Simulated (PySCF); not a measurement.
# C4H9B (SMILES C=CB(C)C) at 6 levels

Wanted: a comparison of 6 runs (HF/STO-3G, HF/3-21G, B3LYP/6-31G*, B2PLYP/def2-SVP, wB97M-V/def2-SVP, SCS-MP2/def2-SVP) of C4H9B. 

The calculation is run with PySCF 2.14.0.

1 further run of the same task is left out (set aside as unsound or not needed).

**1. The molecule**

C4H9B has 14 atoms, charge 0, and is taken as a singlet. As SMILES, `C=CB(C)C`. The coordinates come from a PBE0-D4/def2-TZVP relaxation.

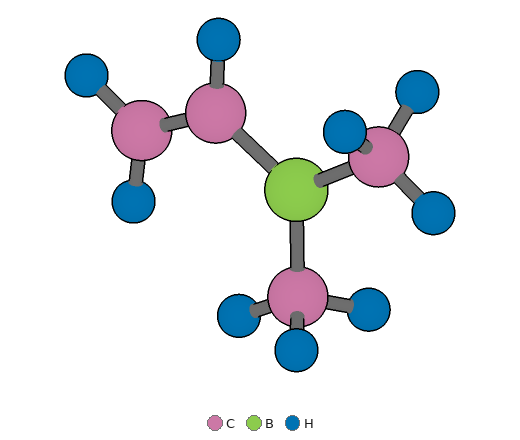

Viewed from a chosen angle; carbon pink, boron green, hydrogen blue.

**2. A single-point energy at HF/STO-3G (run 1)**

input.py

```python
# C=CB(C)C
from pyscf import gto

mol = gto.Mole()
mol.atom = '''
C     -4.173838    -0.618696     0.241318
C     -2.238192     0.473754    -0.950532
B      0.580335     0.174989    -0.150611
C      1.412192    -1.454900     2.177342
C      2.630877     1.577921    -1.772185
H     -3.883387    -1.810925     1.886514
H     -6.122524    -0.379457    -0.360938
H     -2.693616     1.642361    -2.587035
H      2.488391    -0.267018     3.492403
H      2.757488    -2.902997     1.551843
H     -0.088628    -2.388803     3.238424
H      4.577673     1.322808    -1.139505
H      2.505210     0.965083    -3.749784
H      2.223830     3.610700    -1.822452
'''
mol.basis = 'sto-3g'
mol.verbose = 3
mol.spin = 0
mol.max_memory = 1860
mol.unit = 'bohr'
mol.build()

mf = mol.RHF()
mf.conv_tol = 1e-10
mf.kernel()
if not mf.converged:
    mf = mf.newton().run(mf.mo_coeff, mf.mo_occ)

e_final = mf.e_tot
print('Final energy', e_final)
```

Run with:

```console
$ OMP_NUM_THREADS=1 python input.py
```

The program printed:

```text
converged SCF energy = -179.214934563391
Final energy -179.21493456339053
```

It took 1 s on 1 thread of Arm Neoverse V1, shared host; peak memory 0.12 GiB.

**3. The energy at HF/3-21G (run 2)**

input.py: that of step 2 with these lines changed.

```diff
@@ -3,4 +3,4 @@
 
-mol = gto.Mole()
-mol.atom = '''
+mol = gto.M(
+    atom='''
 C     -4.173838    -0.618696     0.241318
@@ -19,9 +19,9 @@
 H      2.223830     3.610700    -1.822452
-'''
-mol.basis = 'sto-3g'
-mol.verbose = 3
-mol.spin = 0
-mol.max_memory = 1860
-mol.unit = 'bohr'
-mol.build()
+''',
+    charge=0,
+    unit='bohr',
+    verbose=4,
+    basis='3-21g',
+    max_memory=1860,
+)
 
@@ -34,2 +34,2 @@
 e_final = mf.e_tot
-print('Final energy', e_final)
+print('E(%s) = %.9f' % ('HF', e_final))
```

Run with:

```console
$ OMP_NUM_THREADS=1 python input.py
```

The program printed:

```text
PySCF version 2.14.0

[... 68 lines left out ...]
converged SCF energy = -180.392685718926
E(HF) = -180.392685719
```

Wall time 1.1 s (1 thread of Arm Neoverse V1, shared host); peak memory 0.13 GiB.

Runs 3 to 5 aren't shown in full; the table further down has their settings and results.

**4. The energy at SCS-MP2/def2-SVP (run 6)**

input.py

```python
from pyscf import gto, mp

system = gto.M(
    atom=[
    ('C', (-2.208700, -0.327400, 0.127700)),
    ('C', (-1.184400, 0.250700, -0.503000)),
    ('B', (0.307100, 0.092600, -0.079700)),
    ('C', (0.747300, -0.769900, 1.152200)),
    ('C', (1.392200, 0.835000, -0.937800)),
    ('H', (-2.055000, -0.958300, 0.998300)),
    ('H', (-3.239900, -0.200800, -0.191000)),
    ('H', (-1.425400, 0.869100, -1.369000)),
    ('H', (1.316800, -0.141300, 1.848100)),
    ('H', (1.459200, -1.536200, 0.821200)),
    ('H', (-0.046900, -1.264100, 1.713700)),
    ('H', (2.422400, 0.700000, -0.603000)),
    ('H', (1.325700, 0.510700, -1.984300)),
    ('H', (1.176800, 1.910700, -0.964400)),
],
    basis='def2-svp',
    verbose=3,
    charge=0,
    max_memory=1860,
    spin=0,
)

myscf = system.RHF()
myscf.conv_tol = 1e-10
myscf.kernel()
if not myscf.converged:
    myscf = myscf.newton().run(myscf.mo_coeff, myscf.mo_occ)

pt = mp.MP2(myscf, frozen=5).run()
e_tot = myscf.e_tot + 1.2 * pt.e_corr_os + pt.e_corr_ss / 3
print('Final energy', e_tot)
```

Run with:

```console
$ OMP_NUM_THREADS=1 python input.py
```

The program printed:

```text
converged SCF energy = -181.26115212748
E(RMP2) = -181.898349666003  E_corr = -0.637197538523701
E(SCS-RMP2) = -181.902454835625  E_corr = -0.641302708145374
Final energy -181.90245483562512
```

Wall time 4.5 s (1 thread of Arm Neoverse V1, shared host); peak memory 0.36 GiB.

**5. All runs side by side**

| run | level | integration grid | frozen core orbitals | energy (Eh) | dipole moment (D) of the reference | HOMO energy (eV) | LUMO energy (eV) | wall time |
| --- | --- | --- | --- | --- | --- | --- | --- | --- |
| 1 | HF/STO-3G | – | – | -179.214935 | 0.38 | -8.81 | 5.94 | 1 s |
| 2 | HF/3-21G | – | – | -180.392686 | 0.52 | -10.28 | 2.81 | 1.1 s |
| 3 | B3LYP/6-31G* (spherical functions) | 5 | – | -182.685509 | 0.38 | -7.48 | -1.13 | 29 s |
| 4 | B2PLYP/def2-SVP | 5 | 5 | -182.322308 | 0.39 | -8.80 | 0.25 | 40 s |
| 5 | wB97M-V/def2-SVP | 5 | – | -182.432060 | 0.32 | -10.23 | 0.88 | 3.4 min |
| 6 | SCS-MP2/def2-SVP | – | 5 | -181.902455 | 0.46 | -10.32 | 2.59 | 4.5 s |

**6. Outcome**

```
                                          quantity          value
                               run 6: total energy  -181.90245 Eh
       run 6: dipole moment (Hartree–Fock density)         0.46 D
        run 6: HOMO energy (Hartree–Fock orbitals)      -10.32 eV
        run 6: LUMO energy (Hartree–Fock orbitals)        2.59 eV
      run 6: HOMO–LUMO gap (Hartree–Fock orbitals)       12.91 eV
run 6: correlation energy (5 core orbitals frozen)     -641.3 mEh
```

Over runs 1, 2, 3, 4, 5 the dipole moment (its size) runs from 0.32 D (wB97M-V/def2-SVP) to 0.52 D (HF/3-21G). The two ends differ in method and basis. Over runs 1, 2, 3, 4, 5 the HOMO–LUMO gap runs from 6.35 eV (B3LYP/6-31G*) to 14.75 eV (HF/STO-3G). Totals of different functionals can't be ranked against each other. In run 1 the basis is minimal, so the values are rough. All runs together took 4.7 min, the longest 3.4 min.
